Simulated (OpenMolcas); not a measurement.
**doublet HF+: levels of theory compared**

Aim: a comparison of 3 runs (UB3LYP/3-21G, UM06-2X/3-21G, UPBE0/3-21G) of doublet HF+. 

Program for the calculation: OpenMolcas 26.06.

1 further run of the same task is left out (set aside as unsound or not needed).

**1. Starting point**

HF+: 2 atoms, total charge +1, spin state doublet. SMILES of the parent species: `F`. Geometry: relaxed at PBE0-D4/def2-TZVP. That shape belongs to the parent species and isn't relaxed for this state.

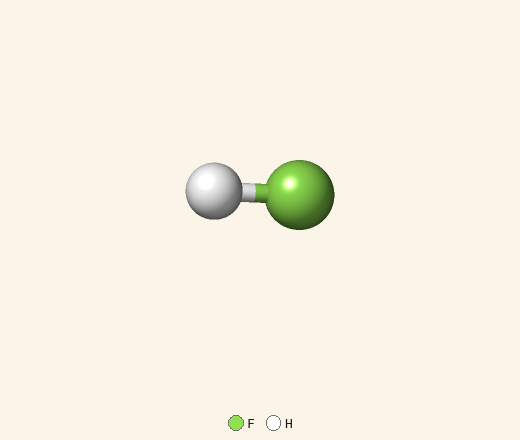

Viewed from a chosen angle; fluorine green, hydrogen white.

**2. A single-point energy at UB3LYP/3-21G (run 1)**

File mol.input:

```
&GATEWAY
BASLIB = $CurrDir
BASISSET
F.3-21G....
F1 -0.390000 0.144600 -0.196400 angstrom
End of Basis
BASISSET
H.3-21G....
H2 0.390000 -0.144600 0.196400 angstrom
End of Basis
&SEWARD
GRIDINPUT
Grid=UltraFine
End of Grid
&SCF
UHF
CHARGE = 1
SPIN = 2
KSDFT = B3LYP
THRESHOLDS = 1e-10 1e-07 1e-07 1e-05
PRORBITALS = 1 1
```

The basis set 3-21G is read from a file made from the Basis Set Exchange's data (not shown).

The run is started by

```
export MOLCAS_MEM=1860
pymolcas mol.input > mol.log
```

Log:

```text
--- Start Module: gateway ---
[...]
--- Stop Module: gateway /rc=_RC_ALL_IS_WELL_ ---
--- Start Module: seward ---
[...]
      Basis functions           11
--- Stop Module: seward /rc=_RC_ALL_IS_WELL_ ---
[...]
--- Start Module: scf ---
[...]
       Convergence after  21 Iterations
[...]
::    Total KS-DFT energy                             -99.3065848987
[...]
      Total spin, S                                     0.5003855670
[...]
      Total electronic charge=    9.000000
      Total            charge=    1.000000
[...]
      Dipole Moment (debye):
      Origin of the operator (angstrom)=   -0.3507    0.1300   -0.1766
                   X=  2.2000E+00               Y= -8.1568E-01               Z=  1.1079E+00           Total=  2.5947E+00
      Center of Charge (angstrom)
[...]
--- Stop Module: scf /rc=_RC_ALL_IS_WELL_ ---
[...]
```

It took 8.4 s on 1 thread of Intel Xeon Platinum 8259CL at 2.50GHz (Skylake/Cascade Lake), shared host; peak memory 0.37 GiB.

**3. A single-point energy at UM06-2X/3-21G (run 2)**

File mol.input:

```
* FH Kohn-Sham DFT

&GATEWAY
  BASLIB = $CurrDir
  BASISSET
  F.3-21G....
  F1 -0.390000 0.144600 -0.196400 angstrom
  End of Basis
  BASISSET
  H.3-21G....
  H2 0.390000 -0.144600 0.196400 angstrom
  End of Basis

&SEWARD
  GRIDINPUT
  Grid=UltraFine
  End of Grid

&SCF
  UHF
  CHARGE = 1
  SPIN = 2
  KSDFT = M062X
  THRESHOLDS = 1e-10 1e-07 1e-07 1e-05
  PRORBITALS = 1 1
```

The basis set 3-21G is read from a file made from the Basis Set Exchange's data (not shown).

The run is started by

```
export MOLCAS_MEM=1860
pymolcas mol.input > mol.log
```

Log:

```text
--- Start Module: gateway ---
[...]
--- Stop Module: gateway /rc=_RC_ALL_IS_WELL_ ---
--- Start Module: seward ---
[...]
      Basis functions           11
--- Stop Module: seward /rc=_RC_ALL_IS_WELL_ ---
--- Start Module: scf ---
[...]
       Convergence after  64 Iterations
[...]
::    Total KS-DFT energy                             -99.2646128616
[...]
      Total spin, S                                     0.5003390794
[...]
      Total electronic charge=    9.000000
      Total            charge=    1.000000
[...]
      Dipole Moment (debye):
      Origin of the operator (angstrom)=   -0.3507    0.1300   -0.1766
                   X=  2.2485E+00               Y= -8.3367E-01               Z=  1.1323E+00           Total=  2.6519E+00
      Center of Charge (angstrom)
[...]
--- Stop Module: scf /rc=_RC_ALL_IS_WELL_ ---
[...]
```

It took 23 s on 1 thread of Intel Xeon Platinum 8259CL at 2.50GHz (Skylake/Cascade Lake), shared host; peak memory 0.37 GiB.

**4. A single-point energy at UPBE0/3-21G (run 3)**

File mol.inp:

```
* FH Kohn-Sham DFT
&GATEWAY
BasLib=$CurrDir
BasisSet
F.3-21G....
F1 -0.390000 0.144600 -0.196400 angstrom
End of Basis
BasisSet
H.3-21G....
H2 0.390000 -0.144600 0.196400 angstrom
End of Basis
&SEWARD
GridInput
Grid=UltraFine
End of Grid
&SCF
UHF
Charge=1
Spin=2
KSDFT=PBE0
Thresholds=1e-10 1e-07 1e-07 1e-05
PrOrbitals=1 1
```

The basis set 3-21G is read from a file made from the Basis Set Exchange's data (not shown).

The run is started by

```
export MOLCAS_MEM=1860
pymolcas mol.inp > mol.log
```

Log:

```text
--- Start Module: gateway ---
[...]
--- Stop Module: gateway /rc=_RC_ALL_IS_WELL_ ---
--- Start Module: seward ---
[...]
      Basis functions           11
--- Stop Module: seward /rc=_RC_ALL_IS_WELL_ ---
[...]
--- Start Module: scf ---
[...]
       Convergence after  21 Iterations
[...]
::    Total KS-DFT energy                             -99.2165294020
[...]
      Total spin, S                                     0.5003945799
[...]
      Total electronic charge=    9.000000
      Total            charge=    1.000000
[...]
      Dipole Moment (debye):
      Origin of the operator (angstrom)=   -0.3507    0.1300   -0.1766
                   X=  2.2142E+00               Y= -8.2096E-01               Z=  1.1150E+00           Total=  2.6115E+00
      Center of Charge (angstrom)
[...]
--- Stop Module: scf /rc=_RC_ALL_IS_WELL_ ---
[...]
```

Wall time 6.6 s (1 thread of Intel Xeon Platinum 8259CL at 2.50GHz (Skylake/Cascade Lake), shared host); peak memory 0.37 GiB.

**5. Overview of the runs**

```
run          level  energy (Eh)  HOMO energy (eV)  LUMO energy (eV)   ⟨S²⟩  wall time
  1   UB3LYP/3-21G   -99.306585            -25.91            -20.96  0.751      8.4 s
  2  UM06-2X/3-21G   -99.264613            -28.89            -18.00  0.751       23 s
  3    UPBE0/3-21G   -99.216529            -26.36            -20.25  0.751      6.6 s
```

**6. Outcome**

| quantity | value |
| --- | --- |
| run 3: total energy | -99.21653 Eh |
| run 3: HOMO energy (highest over α and β) | -26.36 eV |
| run 3: LUMO energy (lowest over α and β) | -20.25 eV |
| run 3: ⟨S²⟩ | 0.751 |

What this shows: Totals of different functionals can't be ranked against each other. All runs together took 38 s, the longest 23 s.
